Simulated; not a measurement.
# Counting the atoms in a cell of GeCl₂

GeCl₂, tetragonal, space group P4₂/mnm (No. 136), with a = 6.321 Å and c = 3.947 Å. Cell and atoms were relaxed with r²SCAN.

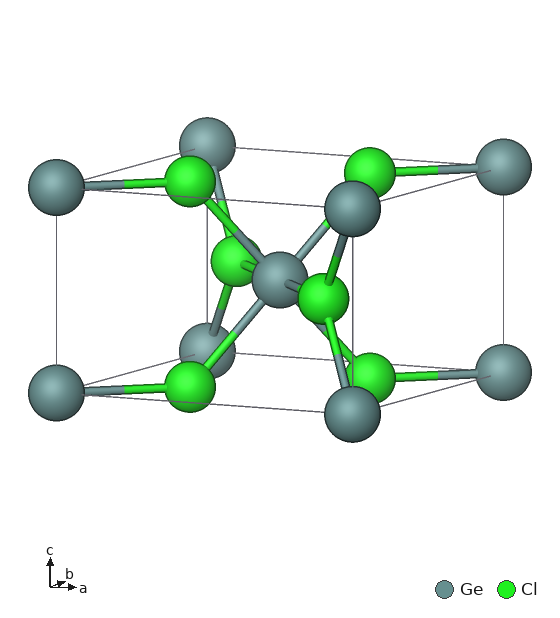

The picture shows more atoms than one cell owns: a corner is shared by eight cells, an edge by four and a face by two. That gives:

| element | place | drawn | share of each | atoms |
| --- | --- | --- | --- | --- |
| Ge | at a corner | 8 | 1/8 | 1 |
| Ge | inside | 1 | 1 | 1 |
| Cl | on a face | 4 | 1/2 | 2 |
| Cl | inside | 2 | 1 | 2 |

So the cell holds 2 Ge and 4 Cl, which is two formula units of GeCl₂.

Its volume is 157.69 Å³ and the atoms in it weigh 287.06 u, so the density is 287.06 × 1.6605 / 157.69 = 3.02 g/cm³.

This arrangement was built for the calculation; it isn't taken from a measured crystal.

The run (cell relaxation, r2SCAN, GeCl2, 6 atoms, k-mesh 4×4×6, cutoff 500 eV) took 19 s on 8 threads of Arm Neoverse N1, shared host.
